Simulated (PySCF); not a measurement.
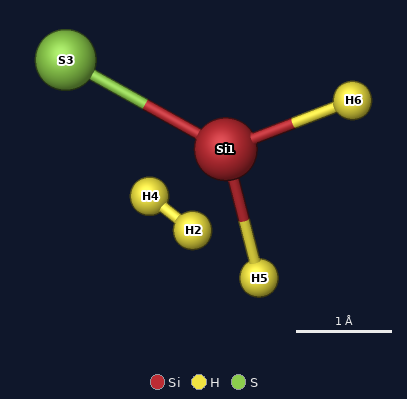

Figure 1. The input geometry (ball-and-stick view, seen at an oblique angle; atoms are numbered from 1 in the order of the input).

## SiH₄S: geometry relaxation

The run: geometry relaxation of SiH₄S. Method and program: RKS PBE0-D4/def2-TZVP, density fitting (PySCF 2.14.0).

The geometry is a transition state displaced along its imaginary mode. The reaction was set up to form H2–H4 and to break Si1–H2 and S3–H4 (atoms counted from 1 in the order of the input); sticks are drawn by distance alone.

The input:
```python
import json, numpy as np
from pyscf import gto, scf, dft, mp, cc
EV, BOHR = 27.211386245988, 0.529177210903
mol = gto.M(atom="""
Si 0.331114 0.199395 0.430591
H -0.971986 -0.211527 -0.928007
S 1.512814 -1.265854 0.002610
H -0.496100 -0.594976 -0.912514
H -0.777744 0.234657 1.478700
H 0.402001 1.638405 -0.071381
""", basis="def2-tzvp", charge=0, spin=0, max_memory=7225, verbose=0)
def mean_field(mol, dm=None):
    mf = dft.RKS(mol, xc="pbe0").density_fit()
    mf.conv_tol = 1e-9; mf.grids.level = 4
    mf.kernel(dm0=dm)
    if not mf.converged: mf = mf.newton().run(mf.mo_coeff, mf.mo_occ)
    assert mf.converged
    return mf
def d4(mol):
    from pyscf.dispersion.dftd4 import DFTD4Dispersion
    real = gto.M(atom=[(mol.atom_pure_symbol(i), mol.atom_coord(i)) for i in range(6)], unit='B', charge=mol.charge, spin=None, basis='def2-svp', verbose=0)
    r = DFTD4Dispersion(real, xc="pbe0", atm=True).get_dispersion(grad=True); return r["energy"], r["gradient"]
def energy_and_gradient(mol, dm=None):
    mf = mean_field(mol, dm); e, g = d4(mol)
    return mf, (mf.e_tot + e) * EV, (mf.nuc_grad_method().kernel()[:6] + g) * EV / BOHR
out = {}
# rational-function steps on a BFGS-updated Hessian; the first Hessian (eV/A^2) comes from GFN2-xTB
H = np.load("h0.npy"); x = mol.atom_coords(unit="A").ravel(); dm = old = None; trust = 0.2; steps = []
for it in range(90):
    mol.set_geom_(x.reshape(-1, 3), unit="A"); mf, e, g = energy_and_gradient(mol, dm); g = g.ravel(); dm = mf.make_rdm1()
    print(f"relax step {it + 1}: E = {e:.6f} eV, largest force component {abs(g).max():.4f} eV/A", flush=True); steps.append([e, x.reshape(-1, 3).tolist(), (-g).reshape(-1, 3).tolist()])
    if abs(g).max() < 0.008: out['converged'] = True; break
    if old is not None:
        s, z = x - old[0], g - old[1]
        if s @ z > 1e-8: H = H + np.outer(z, z) / (s @ z) - np.outer(H @ s, H @ s) / (s @ H @ s)
        trust = max(0.03, trust / 2) if e > old[2] + 1e-4 else min(0.35, trust * 1.3)
    w, V = np.linalg.eigh(H); w = np.maximum(abs(w), 0.08); f = V.T @ g; M = np.diag(np.append(w, 0.0)); M[-1, :-1] = M[:-1, -1] = f
    dx = V @ (-f / (w - np.linalg.eigvalsh(M)[0])); big = np.linalg.norm(dx.reshape(-1, 3), axis=1).max(); dx *= min(1, trust / big)
    old = (x, g, e); x = x + dx
out.update(energy=e, forces=steps[-1][2], positions=steps[-1][1], steps=steps)
out['s2'] = mf.spin_square()[0]; out['nelec'] = mol.nelec
print(f"Total energy {out['energy']:.6f} eV, <S^2> {out['s2']:.4f}")
json.dump(out, open("out.json", "w"), default=float)
```

Machine: 4 threads of Oxide Virtual Turin-like, 27 GiB of memory available, shared host.

Run as:
```bash
OMP_NUM_THREADS=4 python run.py
```

What the program printed:
```
relax step 1: E = -18769.603632 eV, largest force component 7.2576 eV/A
relax step 2: E = -18770.420013 eV, largest force component 2.2909 eV/A
relax step 3: E = -18770.622048 eV, largest force component 0.5202 eV/A
relax step 4: E = -18770.691078 eV, largest force component 0.3578 eV/A
relax step 5: E = -18770.713913 eV, largest force component 0.3769 eV/A
relax step 6: E = -18770.729660 eV, largest force component 0.3276 eV/A
relax step 7: E = -18770.733177 eV, largest force component 0.3346 eV/A
relax step 8: E = -18770.737971 eV, largest force component 0.2065 eV/A
relax step 9: E = -18770.736468 eV, largest force component 0.3318 eV/A
relax step 10: E = -18770.740469 eV, largest force component 0.0845 eV/A
relax step 11: E = -18770.740099 eV, largest force component 0.0508 eV/A
relax step 12: E = -18770.741340 eV, largest force component 0.0185 eV/A
relax step 13: E = -18770.741439 eV, largest force component 0.0168 eV/A
relax step 14: E = -18770.741689 eV, largest force component 0.0301 eV/A
relax step 15: E = -18770.741767 eV, largest force component 0.0305 eV/A
relax step 16: E = -18770.741872 eV, largest force component 0.0216 eV/A
relax step 17: E = -18770.741923 eV, largest force component 0.0107 eV/A
relax step 18: E = -18770.741958 eV, largest force component 0.0077 eV/A
```

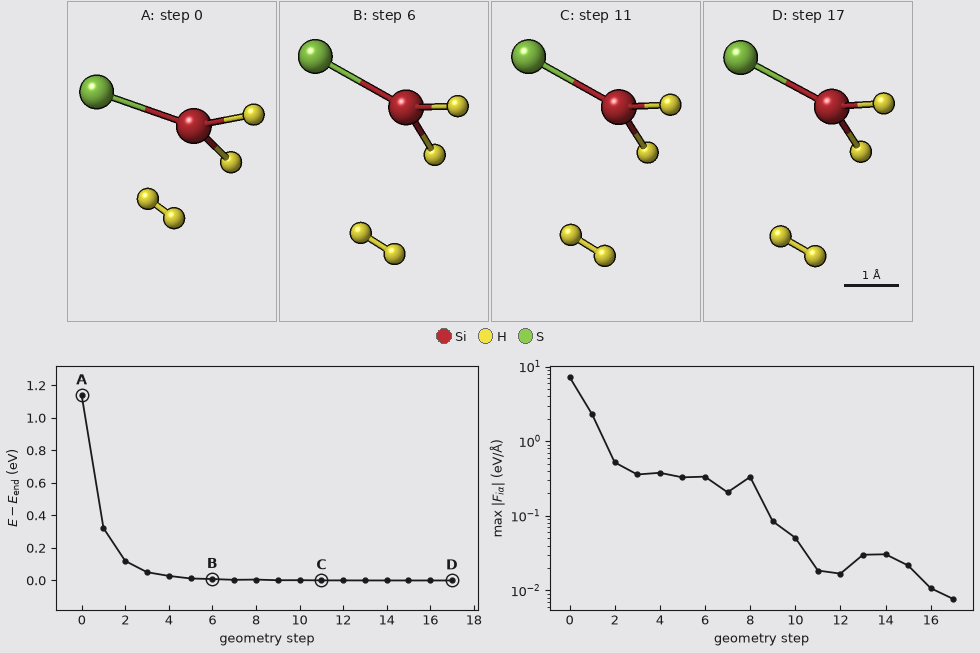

Figure 2. Frames of the relaxation (ball-and-stick view, seen at a tilt) above the curves, on which the letters mark them (the first geometry is step 0 here and step 1 in the log).

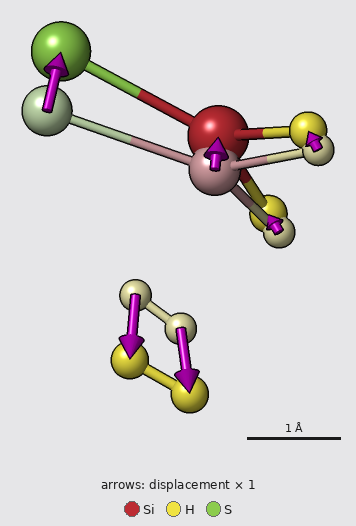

Figure 3. Start (faint) and end (solid) with the displacements as pink arrows, at true length (ball-and-stick view, seen at a tilt). The two geometries are laid on each other by the best rigid fit. Over 17 geometry steps the energy falls by 1.138 eV. Largest force component: 7.3 eV/Å at the start, 0.0077 eV/Å at the end. The largest moves after the best rigid fit, 0.77 Å, are those of H2 and H4. Largest moves by element: H 0.77 Å, S 0.72 Å, Si 0.40 Å. Among the contacts that change: H2–H4 0.611 → 0.748 Å, Si1–H5 1.526 → 1.485 Å, Si1–S3 1.930 → 1.939 Å. Among the angles that change: H5–Si1–H6 103.8° → 109.8°, S3–Si1–H5 127.9° → 125.1°. (Atoms are counted from 1 in the order of the input.)

```
Total energy -18770.741958 eV, <S^2> 0.0000
```

Trajectory as extended XYZ (Å, eV, eV/Å), 18 frames, from step=1 to step=18:
```
6
Properties=species:S:1:pos:R:3:forces:R:3 step=1 energy=-18769.60363
Si    0.3311    0.1994    0.4306   -0.1734   1.1941   0.9598
H    -0.9720   -0.2115   -0.9280   -7.2576   5.5545  -0.5001
S     1.5128   -1.2659    0.0026    1.1008  -0.5236   0.3609
H    -0.4961   -0.5950   -0.9125    5.8706  -5.4062  -0.4193
H    -0.7777    0.2347    1.4787    0.4203  -0.1869  -0.4477
H     0.4020    1.6384   -0.0714    0.0394  -0.6320   0.0463
6
Properties=species:S:1:pos:R:3:forces:R:3 step=2 energy=-18770.42001
Si    0.3689    0.1912    0.4528    0.3469   0.2392   0.4675
H    -1.1300   -0.1332   -0.9776   -2.2909   1.7568  -0.1545
S     1.6549   -1.2336    0.1396    0.2881  -0.0580   0.1680
H    -0.5898   -0.5769   -0.9677    1.6356  -1.8067  -0.3889
H    -0.7374    0.1792    1.4466   -0.0063  -0.0832  -0.0238
H     0.4335    1.5733   -0.0938    0.0265  -0.0480  -0.0683
6
Properties=species:S:1:pos:R:3:forces:R:3 step=3 energy=-18770.62205
Si    0.4512    0.2180    0.5383   -0.1924   0.1775   0.0412
H    -1.2492   -0.1265   -1.0625   -0.5202   0.3508  -0.0785
S     1.6902   -1.2272    0.1725    0.3059  -0.0695   0.1646
H    -0.6883   -0.6142   -1.0768    0.1698  -0.3002  -0.1427
H    -0.6972    0.1653    1.4975    0.1920   0.0042  -0.0863
H     0.4933    1.5850   -0.0691    0.0450  -0.1627   0.1017
6
Properties=species:S:1:pos:R:3:forces:R:3 step=4 energy=-18770.69108
Si    0.4747    0.1990    0.5414    0.3578  -0.1601   0.0720
H    -1.3623   -0.0865   -1.1115    0.1389  -0.1587  -0.0368
S     1.7986   -1.2044    0.2748   -0.0724   0.1141   0.0583
H    -0.7936   -0.5945   -1.1378   -0.2937   0.1553  -0.0825
H    -0.6508    0.1398    1.4987   -0.1053  -0.0154   0.0436
H     0.5338    1.5480   -0.0653   -0.0254   0.0647  -0.0548
6
Properties=species:S:1:pos:R:3:forces:R:3 step=5 energy=-18770.71391
Si    0.5207    0.1969    0.5700    0.0396  -0.0176   0.1117
H    -1.4275   -0.0737   -1.1526    0.2876  -0.2737  -0.0297
S     1.8480   -1.1996    0.3178   -0.0212   0.0635   0.0236
H    -0.8609   -0.5874   -1.1865   -0.3769   0.2609  -0.0511
H    -0.6348    0.1204    1.5067    0.0611   0.0004  -0.0544
H     0.5541    1.5441   -0.0573    0.0097  -0.0335  -0.0002
6
Properties=species:S:1:pos:R:3:forces:R:3 step=6 energy=-18770.72966
Si    0.5823    0.1891    0.6169   -0.0334   0.2827  -0.1258
H    -1.5372   -0.0512   -1.2003    0.2874  -0.2727  -0.0240
S     1.8867   -1.2075    0.3409    0.1903  -0.2173   0.0024
H    -0.9860   -0.5755   -1.2521   -0.3276   0.2618  -0.0121
H    -0.5682    0.1257    1.5414   -0.0953  -0.0096   0.0975
H     0.6210    1.5183   -0.0528   -0.0213  -0.0449   0.0618
6
Properties=species:S:1:pos:R:3:forces:R:3 step=7 energy=-18770.73318
Si    0.6148    0.2216    0.6689   -0.0572  -0.3346   0.1118
H    -1.5785   -0.1097   -1.3255   -0.0451   0.0574   0.0160
S     2.0209   -1.1233    0.5140   -0.2734   0.3039   0.0369
H    -1.0227   -0.6076   -1.3543    0.0427  -0.0725  -0.0352
H    -0.6217    0.0838    1.5098    0.2669   0.0175  -0.1211
H     0.5842    1.5327   -0.0237    0.0662   0.0284  -0.0083
6
Properties=species:S:1:pos:R:3:forces:R:3 step=8 energy=-18770.73797
Si    0.6456    0.2066    0.6502   -0.2065  -0.0452   0.1496
H    -1.6389   -0.0624   -1.2857    0.0279  -0.0108   0.0099
S     1.9651   -1.1849    0.4203    0.2014  -0.1342  -0.0668
H    -1.0987   -0.5785   -1.3465   -0.0312   0.0033  -0.0198
H    -0.5186    0.0911    1.5643   -0.0165   0.0606  -0.0053
H     0.6434    1.5258   -0.0138    0.0249   0.1262  -0.0677
6
Properties=species:S:1:pos:R:3:forces:R:3 step=9 energy=-18770.73647
Si    0.6317    0.2062    0.6490    0.1909   0.3318  -0.2983
H    -1.6407   -0.0994   -1.2646    0.0276  -0.0130   0.0123
S     1.9741   -1.1741    0.4324    0.0004  -0.0586   0.0248
H    -1.0991   -0.6151   -1.3171   -0.0337   0.0019  -0.0199
H    -0.5127    0.1655    1.5767   -0.1535  -0.0335   0.1291
H     0.6445    1.5136   -0.0881   -0.0317  -0.2287   0.1519
6
Properties=species:S:1:pos:R:3:forces:R:3 step=10 energy=-18770.74047
Si    0.6359    0.1983    0.6618   -0.0469   0.0338   0.0365
H    -1.6377   -0.0707   -1.2979    0.0258  -0.0092   0.0117
S     1.9810   -1.1741    0.4271    0.0439  -0.0845   0.0073
H    -1.0987   -0.5882   -1.3558   -0.0270   0.0017  -0.0191
H    -0.5410    0.1147    1.5656    0.0240  -0.0169  -0.0108
H     0.6583    1.5155   -0.0139   -0.0198   0.0750  -0.0258
6
Properties=species:S:1:pos:R:3:forces:R:3 step=11 energy=-18770.74010
Si    0.6536    0.2177    0.6562   -0.0376  -0.0508   0.0458
H    -1.6575   -0.0944   -1.3016   -0.0181   0.0344   0.0165
S     1.9926   -1.1710    0.4603    0.0220   0.0392  -0.0366
H    -1.1178   -0.6084   -1.3586    0.0197  -0.0422  -0.0216
H    -0.5125    0.1203    1.5687   -0.0217   0.0347   0.0039
H     0.6400    1.5293   -0.0407    0.0358  -0.0155  -0.0081
6
Properties=species:S:1:pos:R:3:forces:R:3 step=12 energy=-18770.74134
Si    0.6465    0.2081    0.6622   -0.0161   0.0155   0.0100
H    -1.6525   -0.0853   -1.3037    0.0083   0.0083   0.0137
S     1.9895   -1.1721    0.4459    0.0175  -0.0184  -0.0058
H    -1.1144   -0.6024   -1.3624   -0.0072  -0.0153  -0.0185
H    -0.5249    0.1221    1.5702   -0.0030   0.0029   0.0019
H     0.6541    1.5220   -0.0285    0.0006   0.0070  -0.0015
6
Properties=species:S:1:pos:R:3:forces:R:3 step=13 energy=-18770.74144
Si    0.6485    0.2086    0.6646   -0.0093   0.0136   0.0040
H    -1.6557   -0.0870   -1.3079    0.0124   0.0041   0.0131
S     1.9903   -1.1731    0.4481    0.0096  -0.0131  -0.0026
H    -1.1189   -0.6055   -1.3677   -0.0106  -0.0105  -0.0168
H    -0.5239    0.1248    1.5717   -0.0012   0.0011   0.0015
H     0.6585    1.5222   -0.0271   -0.0009   0.0045   0.0007
6
Properties=species:S:1:pos:R:3:forces:R:3 step=14 energy=-18770.74169
Si    0.6568    0.2115    0.6727    0.0056   0.0018  -0.0078
H    -1.6672   -0.0941   -1.3230    0.0301  -0.0146   0.0095
S     1.9892   -1.1800    0.4542   -0.0093   0.0048   0.0033
H    -1.1371   -0.6195   -1.3894   -0.0260   0.0113  -0.0093
H    -0.5174    0.1361    1.5786    0.0017  -0.0016   0.0007
H     0.6758    1.5249   -0.0202   -0.0022  -0.0018   0.0035
6
Properties=species:S:1:pos:R:3:forces:R:3 step=15 energy=-18770.74177
Si    0.6587    0.2128    0.6744    0.0058  -0.0015  -0.0072
H    -1.6686   -0.0977   -1.3268    0.0305  -0.0162   0.0083
S     1.9854   -1.1837    0.4525   -0.0098   0.0075   0.0033
H    -1.1417   -0.6259   -1.3968   -0.0262   0.0143  -0.0070
H    -0.5147    0.1403    1.5816    0.0013  -0.0016   0.0002
H     0.6812    1.5271   -0.0168   -0.0016  -0.0027   0.0024
6
Properties=species:S:1:pos:R:3:forces:R:3 step=16 energy=-18770.74187
Si    0.6581    0.2146    0.6744    0.0051  -0.0058  -0.0033
H    -1.6647   -0.1042   -1.3283    0.0216  -0.0097   0.0072
S     1.9761   -1.1888    0.4446   -0.0071   0.0088   0.0024
H    -1.1427   -0.6360   -1.4042   -0.0183   0.0099  -0.0050
H    -0.5124    0.1452    1.5855   -0.0006  -0.0010  -0.0007
H     0.6848    1.5312   -0.0119   -0.0008  -0.0024  -0.0007
6
Properties=species:S:1:pos:R:3:forces:R:3 step=17 energy=-18770.74192
Si    0.6547    0.2150    0.6723    0.0026  -0.0056  -0.0005
H    -1.6577   -0.1077   -1.3251    0.0107  -0.0002   0.0074
S     1.9695   -1.1902    0.4366   -0.0029   0.0065   0.0020
H    -1.1380   -0.6407   -1.4045   -0.0089   0.0015  -0.0053
H    -0.5135    0.1457    1.5863   -0.0009  -0.0005  -0.0016
H     0.6822    1.5333   -0.0106   -0.0007  -0.0018  -0.0021
6
Properties=species:S:1:pos:R:3:forces:R:3 step=18 energy=-18770.74196
Si    0.6507    0.2145    0.6694    0.0014  -0.0050   0.0007
H    -1.6507   -0.1090   -1.3204    0.0026   0.0070   0.0077
S     1.9659   -1.1896    0.4304    0.0002   0.0041   0.0022
H    -1.1320   -0.6423   -1.4022   -0.0022  -0.0053  -0.0063
H    -0.5161    0.1435    1.5851   -0.0011  -0.0002  -0.0020
H     0.6768    1.5337   -0.0117   -0.0010  -0.0007  -0.0024
```

Summary:

```json
{"quantity": "outcome", "value": "converged"}
{"quantity": "total energy", "value": "−18770.7420 eV"}
{"quantity": "largest force (length of the vector) at the end", "value": "0.011 eV/Å"}
{"quantity": "wall time", "value": "54 s (CPU time 3.2 min)"}
{"quantity": "peak memory", "value": "0.96 GiB"}
```
